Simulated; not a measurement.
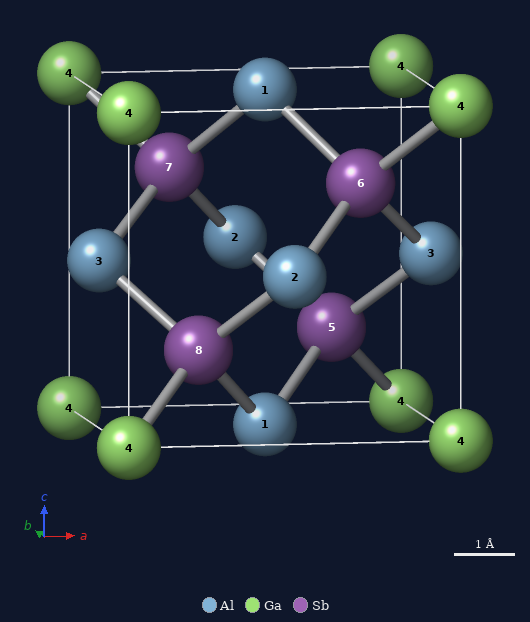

*The structure (ball-and-stick view of the cell of the calculation, seen slightly off an axis; atoms are numbered from 1 in the order of the input). An atom can appear more than once, as a periodic image.*

Near neighbours in the periodic cell (some may lie outside the picture): Al has 4 Sb at 2.43 Å; Ga has 4 Sb at 2.50 Å; Sb has 3 Al at 2.43 Å and 1 Ga at 2.50 Å.

Al3GaSb4: single-point calculation

Al3GaSb4 (8 atoms in the cell), computed with DFT PBEsol, scalar-relativistic, plane waves, PAW, no spin polarisation.

Figures and captions count atoms from 1; the log counts them from 0 in places.

The input
```yaml
crystal:
  lattice:
    - [5.6468910971, 0.0, 0.0]
    - [0.0, 5.6468910971, 0.0]
    - [0.0, 0.0, 5.6468910971]
  atoms:
    - { symbol: Al, position: [0.5, 0.5, 0.0] }
    - { symbol: Al, position: [0.5, 0.0, 0.5] }
    - { symbol: Al, position: [0.0, 0.5, 0.5] }
    - { symbol: Ga, position: [0.0, 0.0, 0.0] }
    - { symbol: Sb, position: [0.74416343, 0.74416343, 0.25583657] }
    - { symbol: Sb, position: [0.74416343, 0.25583657, 0.74416343] }
    - { symbol: Sb, position: [0.25583657, 0.74416343, 0.74416343] }
    - { symbol: Sb, position: [0.25583657, 0.25583657, 0.25583657] }
basis:
  ecutwfc: 420
kpoints:
  mp_grid: { grid: [4, 4, 4] }
hamiltonian:
  xc: pbesol
scf:
  occupations: { method: gaussian, width: 0.1 }
output:
  forces: true
  stress: true
  eigenvalues: true
```

Run on 4 threads of Intel Xeon (Granite Rapids), 32 GiB of memory available, shared host.

Run as:
```bash
dft run input.yaml --threads 4 --pin off --max-ram 12288MiB --backend cpu --events-out ev --progress --plain --runs-dir out
```

Log
```
Engine: dft, x86_64-unknown-linux-gnu
Pseudopotentials: kind: paw
Pseudopotential: Al, paw, valence charge 3, recommended cutoff 420 eV (normal), Al.paw
Pseudopotential: Ga, paw, valence charge 13, recommended cutoff 420 eV (normal), Ga.paw
Pseudopotential: Sb, paw, valence charge 15, recommended cutoff 420 eV (normal), Sb.paw
Functional definition: PBEsol
  exchange = pbesol_x
  correlation = pbesol_c
Crystal: 8 atoms, lattice volume = 180.065 Å³
Basis set: ecut = 420 eV, 3575 PW (Γ), exchange–correlation on 80×80×80 points (8 copies of the dense FFT grid, shifted against one another)
Bands: 50, of which v1, the nominal top of the filled ones, is band 41 counted from 1 (40 counted from 0)
Symmetry: 24 space group operations
Space group: P-43m (ITA 215), of the structure as read, at distance tolerance 5.6e-5 Å
k-points: 10 of 64 (time reversal used)
Non-local potential: Al, projectors of the file, l = 0: 2, l = 1: 2, l = 2: 1
Non-local potential: Ga, projectors of the file, l = 0: 2, l = 1: 2, l = 2: 3, l = 3: 1
Non-local potential: Sb, projectors of the file, l = 0: 2, l = 1: 2, l = 2: 2, l = 3: 2
PAW form: soft (Blöchl's): semilocal exchange-correlation on the pseudo side does not see the compensation charge
PAW frozen core: Al, regenerated for the run's functional, and the local potential with it (the file was generated under x = pbe(κ = 0.804, μ = 0.2195149727645171), c = pbe(β = 0.06672455060314922))
PAW frozen core: Ga, regenerated for the run's functional, and the local potential with it (the file was generated under x = pbe(κ = 0.804, μ = 0.2195149727645171), c = pbe(β = 0.06672455060314922))
PAW frozen core: Sb, regenerated for the run's functional, and the local potential with it (the file was generated under x = pbe(κ = 0.804, μ = 0.2195149727645171), c = pbe(β = 0.06672455060314922))
PAW one-centre angular grid: Al, 110 points (default); XC on 64 Gauss nodes
PAW one-centre angular grid: Ga, 590 points (default); XC on 64 Gauss nodes
PAW one-centre angular grid: Sb, 590 points (default); XC on 64 Gauss nodes
Initial density: superposition of atomic densities (neutral atoms: chi_scale 0, normalization atom), corrected by the library's trained network
Initial wavefunctions: pseudopotential atomic-orbital guess
Functional: x = pbesol(κ = 0.804, μ = 0.12345679012345678), c = pbesol(β = 0.046)
SCF iter   1: F=—  HF=-30946.904681 eV  |F-HF|=—  |Δ(HF+E_count)|=         —  Δρ=3.11e-3  dr2=1.30e-2  ethr=1.77e-3  ⟨swp⟩=9.4  Hψ=2341  notcnv=0
preconditioner: auto → Resta (q_TF=auto, 2.393 Å⁻¹)  ε∞=3.7  [insulator: Δε(μ)=0.314 eV  Ē_g=10.845 eV  σ=0.100 eV  W_gap=0.97  n_scr=32 (ndim 8)  ℏωp=17.9 eV  f_vac=0.004  D(μ)=0.05/eV (n_scr^D=0)  ε∞_Penn≈3.7]
SCF iter   2: F=—  HF=-30946.900030 eV  |F-HF|=—  |Δ(HF+E_count)|=   4.65e-3  Δρ=1.59e-3  dr2=4.07e-3  ethr=1.58e-5  ⟨swp⟩=2.4  Hψ=912  notcnv=0
SCF iter   3: F=—  HF=-30946.899536 eV  |F-HF|=—  |Δ(HF+E_count)|=   4.94e-4  Δρ=4.52e-4  dr2=3.49e-4  ethr=4.97e-6  ⟨swp⟩=2.2  Hψ=859  notcnv=0
automatic band count: iteration 3 solves 49 bands in place of 50: the levels show a gap, and the empty bands left out lie too high to hold charge; the band table lists the bands solved (type scf.n_extra_bands for more)
SCF iter   4: F=—  HF=-30946.899349 eV  |F-HF|=—  |Δ(HF+E_count)|=   1.87e-4  Δρ=1.81e-4  dr2=7.61e-5  ethr=4.25e-7  ⟨swp⟩=2.0  Hψ=672  notcnv=0
SCF iter   5: F=—  HF=-30946.899388 eV  |F-HF|=—  |Δ(HF+E_count)|=   3.85e-5  Δρ=7.19e-5  dr2=1.72e-5  ethr=9.28e-8  ⟨swp⟩=3.0  Hψ=895  notcnv=0
SCF iter   6: F=—  HF=-30946.899392 eV  |F-HF|=—  |Δ(HF+E_count)|=   3.97e-6  Δρ=2.10e-5  dr2=1.20e-6  ethr=2.09e-8  ⟨swp⟩=2.3  Hψ=695  notcnv=0
SCF iter   7: F=-30946.899393 eV  HF=-30946.899393 eV  |F-HF|=1.06e-8  |Δ(HF+E_count)|=   9.61e-7  Δρ=4.67e-6  dr2=3.46e-8  ethr=1.22e-10  ⟨swp⟩=7.7  Hψ=2115  notcnv=0
SCF 1 converged in 7 iterations: F = -30946.899393 eV  dr2 = 3.46e-8
  greatest PAW one-centre occupation: 0.996 electrons in one spin orbital (limit 2), on the Sb atom at site 7 (counted from 0), in its partial waves of l = 2
SCF converged after 7 iterations
Free energy (F): -30946.899393 eV
Harris-Foulkes:  -30946.899393 eV  (|F-HF|=1.06e-8)
Internal energy: -30946.899206 eV  (E = F + TS)
E sigma→0 (E₀):  -30946.899299 eV
Entropy (-TS):   -0.000187 eV (-0.023 meV/atom)
Fermi energy:    9.759028 eV
--- Per-component energies (eV) ---
  E_band       = -672.855262
  E_kinetic    = 1046.806155
  E_local      = -9187.155264  (includes V_loc(G=0)·N_el)
  E_nonlocal   = 1926.206106
  E_hartree    = 4251.774652
  E_xc         = -748.613181
  E_vxc        = -547.850455  (∫ρ·V_xc dr)
  E_paw        = -21322.350251  (= ΣΔE_a)
  E_vpaw       = -2414.401075  (= ΣTr[D̂ρ^β])
  E_aug_tail   = -0.000143  (compensation charges beyond the density's cutoff)
  E_ewald      = -6915.815105
  E_core_change = 2.247823  (= ΣΔE_core)
  E_smearing   = -0.000187  (= −TS)
  E_closure    = 0.000000  (closes the sum)
  Σ components = -30946.899393   (vs F -30946.899393, Δ=0.00e0)
--- Forces (eV/Å), atoms counted from 1 ---
  atom   1  Al    -0.00000000     0.00000000     0.00000000
  atom   2  Al    -0.00000000     0.00000000     0.00000000
  atom   3  Al    -0.00000000    -0.00000000     0.00000000
  atom   4  Ga    -0.00000000     0.00000000    -0.00000000
  atom   5  Sb     0.61079240     0.61079240    -0.61079240
  atom   6  Sb     0.61079240    -0.61079240     0.61079240
  atom   7  Sb    -0.61079240     0.61079240     0.61079240
  atom   8  Sb    -0.61079240    -0.61079240    -0.61079240
  max |Σ_I F_I| component: 1.11e-16 eV/Å
--- Stress (GPa, compression-positive) ---
       23.814746       0.000000       0.000000
        0.000000      23.814746      -0.000000
        0.000000      -0.000000      23.814746
  P = ⅓ Tr σ = 23.8147 GPa (238.147 kbar)
--- Band table (eV; the first three rows and the last of 10) ---
  k-point 0: bands = ["-18.9664", "-18.9643", "-18.9643", "-18.9564", "-18.9564", "-18.9564", "-18.9395", "-18.9395", "-18.9395", "-18.9366", "-18.9366", "-18.9366", "-18.9110", "-18.9110", "-18.9110", "-18.9046", "-18.9046", "-18.8959", "-18.8959", "-18.8959", "-5.4968", "-5.4968", "-5.4968", "-5.4250", "-5.4250", "-2.9689", "0.0736", "0.0736", "0.0736", "2.3678", "2.9771", "2.9771", "6.6289", "6.6289", "6.6289", "6.6477", "6.6477", "6.6477", "9.5780", "9.5780", "9.5780", "9.9112", "10.4053", "10.4053", "10.4053", "11.0089", "11.0089", "12.8141", "12.8141"]
  k-point 1: bands = ["-18.9642", "-18.9614", "-18.9607", "-18.9576", "-18.9539", "-18.9539", "-18.9433", "-18.9412", "-18.9412", "-18.9402", "-18.9374", "-18.9374", "-18.9101", "-18.9094", "-18.9094", "-18.9054", "-18.9034", "-18.8974", "-18.8974", "-18.8971", "-5.4980", "-5.4975", "-5.4975", "-5.4248", "-5.4243", "-2.7067", "-0.7898", "0.1109", "0.1109", "2.6862", "3.1397", "4.0211", "5.9082", "6.0274", "6.1467", "6.1467", "6.9157", "6.9157", "8.2892", "8.8705", "8.8705", "10.3469", "11.0492", "11.5081", "11.5081", "11.8656", "12.1325", "12.2223", "13.9683"]
  k-point 2: bands = ["-18.9615", "-18.9601", "-18.9549", "-18.9531", "-18.9518", "-18.9493", "-18.9493", "-18.9461", "-18.9455", "-18.9455", "-18.9377", "-18.9377", "-18.9086", "-18.9073", "-18.9073", "-18.9067", "-18.9009", "-18.8996", "-18.8995", "-18.8995", "-5.4992", "-5.4981", "-5.4981", "-5.4246", "-5.4237", "-1.9472", "-1.9389", "0.1495", "0.1495", "2.9254", "3.3509", "5.2736", "5.4835", "5.7780", "5.7780", "5.9299", "6.3154", "7.6314", "7.6314", "7.7915", "7.7915", "10.8556", "11.1700", "12.5826", "12.6593", "13.6286", "13.6286", "14.3358", "14.6714"]
  k-point 9: bands = ["-18.9556", "-18.9541", "-18.9541", "-18.9541", "-18.9501", "-18.9501", "-18.9501", "-18.9488", "-18.9488", "-18.9457", "-18.9457", "-18.9457", "-18.9031", "-18.9031", "-18.9031", "-18.9023", "-18.9023", "-18.9023", "-18.9012", "-18.9012", "-5.5020", "-5.5020", "-5.5020", "-5.4226", "-5.4226", "-1.0406", "-0.8222", "-0.8222", "-0.8222", "2.2730", "2.8457", "2.8457", "2.8457", "8.3144", "8.3144", "8.3748", "8.3748", "8.3748", "8.5602", "8.5602", "8.5602", "10.6222", "11.7624", "11.7624", "11.7624", "13.2181", "13.2181", "13.2181", "13.2687"]
```

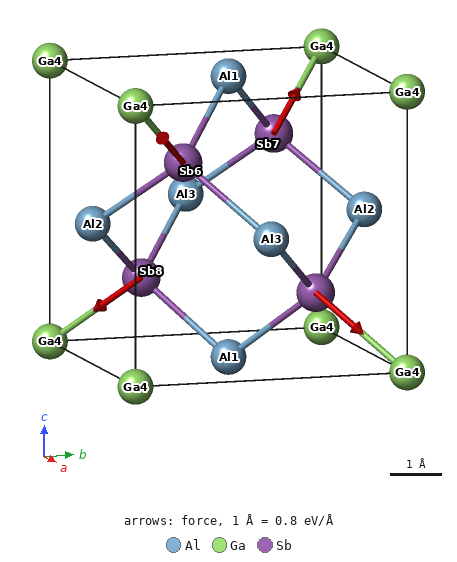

*Forces on the atoms as red arrows (ball-and-stick view of the cell of the calculation, seen slightly off an axis; atoms are numbered from 1 in the order of the input).*

The largest act on all 4 Sb atoms (1.06 eV/Å). The geometry is not a stationary point of this energy.

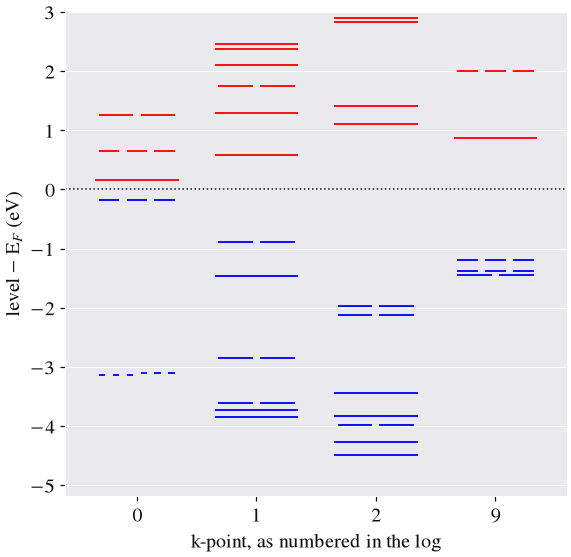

*Kohn–Sham levels near the Fermi level (dotted) at the few k-points that the log prints; levels within 0.02 eV of each other stand side by side.*

Among these points the highest filled and lowest empty levels are 0.33 eV apart, which is the gap on the mesh.

Summary

| quantity | value |
| --- | --- |
| outcome | converged |
| space group (tolerance 0.01 Å) | P-43m (215) |
| electrons treated | 82 |
| free energy | −30946.8994 eV |
| Fermi energy | 9.759 eV |
| gap on the k-point mesh | 0.33 eV |
| pressure | 23.81 GPa |
| largest force (length of the vector) | 1.058 eV/Å |
| wall time | 1.2 s (CPU time 4 s) |
| peak memory | 0.56 GiB |

Remarks

The cell is under a pressure of 24 GPa at this level, so it is not at its equilibrium volume.
